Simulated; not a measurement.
# Simulated STM of Al(211), part 3 of 3

Wanted: filled- and empty-state images of Al(211).

Plane-wave DFT, PBE, built-in PAW (the session's first sound run).

So far, work function, upper face (eV): step 2 (relaxation) 4.10; step 3 (images and spectra) 4.08.

## Step 5: The same run with other settings

Level of this step: plane-wave DFT, PBE, built-in PAW; Tersoff-Hamann images.

Another changed input: it repeats the earlier run that gave the images with basis.ecutwfc to 51.4 Ry and crystal.symmetry to detect: false; its output block differs too.

The input, input.yaml:

```yaml
crystal:
  lattice:
    - [2.86378246, 0.0, 0.0]
    - [0.0, 7.01480577, 0.0]
    - [0.0, 0.0, 25.2670278819]
  atoms:
    - { symbol: Al, position: [0.5, 0.0, 0.3364068002] }
    - { symbol: Al, position: [0.0, 0.66666667, 0.3691254402] }
    - { symbol: Al, position: [0.5, 0.33333333, 0.4018440801] }
    - { symbol: Al, position: [0.0, -0.0042995627, 0.4340118487] }
    - { symbol: Al, position: [0.5, 0.6592217498, 0.4671907565] }
    - { symbol: Al, position: [0.0, 0.3221932724, 0.5016686861] }
    - { symbol: Al, position: [0.5, -0.0120273872, 0.5314828837] }
    - { symbol: Al, position: [0.0, 0.6491655061, 0.5641355438] }
    - { symbol: Al, position: [0.5, 0.3125634998, 0.6037546956] }
    - { symbol: Al, position: [0.0, -0.0215057468, 0.6282135779] }
    - { symbol: Al, position: [0.5, 0.6512164216, 0.660337307] }
  symmetry: { detect: false }
kpoints:
  mp_grid: { grid: [20, 10, 1] }
hamiltonian:
  xc: pbe
scf:
  occupations: { method: fermi_dirac, width: 0.05 }
  convergence: { dr2_threshold: 1.0e-09 }
  n_extra_bands: 23
efield:
  axis: 3
  dipole_correction: true
  ramp_position: 0.97
  ramp_width: 0.06
output:
  band_densities: [{ e_range: [-0.4, 0] }, { e_range: [0, 0.4] }]
  write_potential: true
  write_density: true
  volumetric_format: npy
basis:
  ecutwfc: "51.4 Ry"
```

Run with:

```console
$ dft run input.yaml --threads 2 --pin off --max-ram 3072MiB --backend cpu --events-out ev --progress --plain --runs-dir out
```

Numbers of over 12 decimals in the logs are rounded to 6 here.

The program printed:

```text
[...]
Crystal: 11 atoms, lattice volume = 507.586 Å³
Basis set: ecut = 699.332627 eV, 21283 PW (Γ)
Bands: 40, of which v1, the nominal top of the filled ones, is band 17 counted from 1 (16 counted from 0)
Symmetry: 1 space group operations
k-points: 102 of 200 (time reversal used)
[...]
SCF iter   1: F=—  HF=-5910.133628 eV  |F-HF|=—  |Δ(HF+E_count)|=         —  Δρ=1.08e-3  dr2=1.31e-2  ethr=1.77e-3  p=-0.002 e·Å  D=-5.70e-4 V/Å  ΔV_dip=0.01 eV  dr2_dipole=8.68e-5  V_vac-E_F(+/−)=3.98/3.97 eV  ⟨swp⟩=8.3  Hψ=23605  notcnv=0  defer=885
[...]
SCF iter   8: F=-5910.133602 eV  HF=-5910.133602 eV  |F-HF|=1.76e-10  |Δ(HF+E_count)|=  9.40e-10  Δρ=1.14e-7  dr2=1.41e-10  ethr=3.03e-12  p=-0.000 e·Å  D=-1.50e-4 V/Å  ΔV_dip=0.00 eV  dr2_dipole=2.89e-12  V_vac-E_F(+/−)=4.08/4.08 eV  ⟨swp⟩=20.1  Hψ=27762  notcnv=0
SCF 1 converged in 8 iterations: F = -5910.133602 eV  dr2 = 1.41e-10
[...]
WARN: The input density's exchange-correlation potential varies sharply where the density is thin. Do not read a vacuum level from v_tot or v_xc, or from such a field of the output density. On a cell that repeats whose density bears no net charge and no dipole along the vacuum's axis use v_es (v_loc + v_h of the components); under efield.dipole_correction with no amplitude use v_es + v_field, which holds any external [...]
SCF converged after 8 iterations
Free energy (F): -5910.133602 eV
[...]
Internal energy: -5910.087566 eV  (E = F + TS)
E sigma→0 (E₀):  -5910.110584 eV
Entropy (-TS):   -0.046036 eV (-4.185 meV/atom)
Fermi energy:    0.292288 eV
Dipole field:    D = -0.000148 V/Å  (p = -0.000416 e·Å, saw-weighted, corrected)
Work function:   Φ+ = 4.0794 eV   Φ− = 4.0756 eV
[...]
--- Band table (eV; the first three rows and the last of 102) ---
  k-point 0: bands = [... 13 lower, -1.2379, 0.5471, 0.6313, 1.1203, 1.2464, 1.3072, 2.1850, 2.3203, ... 19 higher]
  k-point 1: bands = [... 13 lower, -1.2776, 0.0066, 0.3567, 0.9907, 1.2384, 1.3174, 2.2863, 2.8204, ... 19 higher]
  k-point 2: bands = [... 13 lower, -1.1634, -0.9543, 0.1184, 0.2481, 1.0771, 1.6477, 2.0288, 2.6748, ... 19 higher]
  k-point 101: bands = [... 13 lower, -0.8375, -0.1290, 0.1461, 0.3519, 0.4013, 0.7841, 0.8564, 1.3845, ... 19 higher]
--- Band densities, each state counted as filled ---
  window                                       electrons  max residual (eV)  cut levels
  e_range: [-0.4, 0]                            1.740000             9.1e-6           0
  e_range: [0, 0.4]                             2.410000             9.6e-5           0
```

Elapsed: 93 s, on 2 threads of AMD EPYC 9R45, shared host; peak memory 2.5 GiB.

This step gave:

- energy at zero smearing: -5910.1106 eV
- dipole along the normal: -4.16e-4 e·Å
- decay constant at +0.4 V: 1.093 Å⁻¹

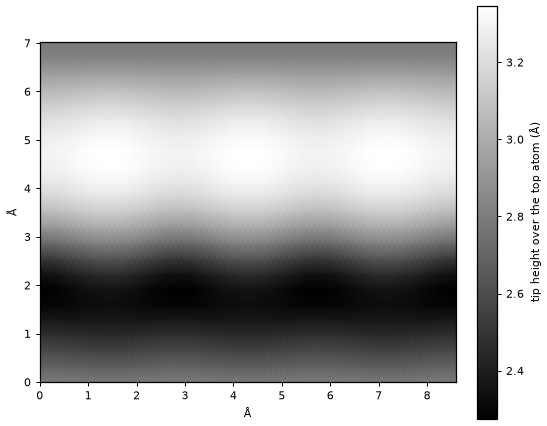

Tip height over the top atom over a1 and a2. Constant current at the density 8.652e-05 e/Å^3, sample bias -0.4 V. The cell is repeated, with its origin at the lower left corner.

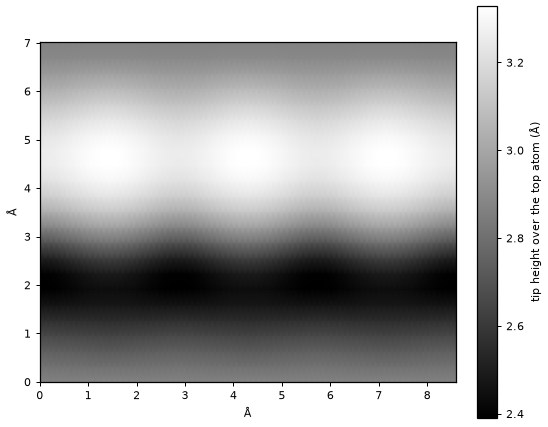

Tip height over the top atom over a1 and a2. Constant current at the density 1.223e-04 e/Å^3, sample bias +0.4 V. The cell is repeated, with its origin at the lower left corner.

```csv
quantity,this run,earlier run,difference
"work function, upper face (eV)",4.079,4.079,9.8e-5
dipole along the normal (e·Å),-4.16e-4,-4.15e-4,-1.9e-6
decay constant at -0.4 V (Å⁻¹),1.128,1.128,-7.2e-4
"corrugation at -0.4 V, setpoint from 3 Å (Å)",1.079,1.079,-3.6e-4
decay constant at +0.4 V (Å⁻¹),1.093,1.094,-7.4e-4
"corrugation at +0.4 V, setpoint from 3 Å (Å)",0.9527,0.9517,0.0010
```

Nothing in the table moves by 0.01 in its unit (for the dipole 0.5 % and 5e-5 e·Å).

## Step 6: What came out

```yaml
work_function: 4.08 eV
filled_states_sample_bias_minus_0p05_v_setpoint_the_mean_density_at_3_a: corrugation 1.0 Å, highest over Al
filled_states_sample_bias_minus_0p05_v_setpoint_the_mean_density_at_5_a: corrugation 0.57 Å, highest over Al
filled_states_sample_bias_minus_0p4_v_setpoint_the_mean_density_at_3_a: corrugation 1.1 Å, highest over Al
filled_states_sample_bias_minus_0p4_v_setpoint_the_mean_density_at_5_a: corrugation 0.72 Å, highest over Al
filled_states_sample_bias_minus_1p2_v_setpoint_the_mean_density_at_3_a: corrugation 1.2 Å, highest over Al
filled_states_sample_bias_minus_1p2_v_setpoint_the_mean_density_at_5_a: corrugation 0.69 Å, highest over Al
empty_states_sample_bias_plus_0p05_v_setpoint_the_mean_density_at_3_a: corrugation 1.4 Å, highest over Al
empty_states_sample_bias_plus_0p05_v_setpoint_the_mean_density_at_5_a: corrugation 1.0 Å, highest over Al
empty_states_sample_bias_plus_0p4_v_setpoint_the_mean_density_at_3_a: corrugation 0.95 Å, highest over Al
empty_states_sample_bias_plus_0p4_v_setpoint_the_mean_density_at_5_a: corrugation 0.57 Å, highest over Al
empty_states_sample_bias_plus_1p2_v_setpoint_the_mean_density_at_3_a: corrugation 1.0 Å, highest over Al
empty_states_sample_bias_plus_1p2_v_setpoint_the_mean_density_at_5_a: corrugation 0.68 Å, highest over Al
```

In words: The bright spots lie over Al in the filled states and over Al in the empty states, with corrugations from 0.57 to 1.4 Å. Between 3 and 5 Å the density falls as exp(−2κz) with κ from 0.98 to 1.18 Å⁻¹, so the current drops by a factor of 7.1 to 11 per ångström. On this stepped face the corrugation is mostly the profile of the step. Windows of 0.1 eV or less hold few states of the mesh, so their images are sensitive to sampling. The Tersoff-Hamann model takes an s-wave tip and leaves out forces between tip and sample. The in-plane cell was held at the value typed in, not relaxed.

[Logs are printed without paths, hosts, clocks, repeated set-up lines and the standing remarks that a program may print on its own settings, such as how far it seeks lower states.]

[Hosts, paths, dates, database ids (printed as entryN), source tags and the programs' standing remarks are cut or masked in the printed files.]
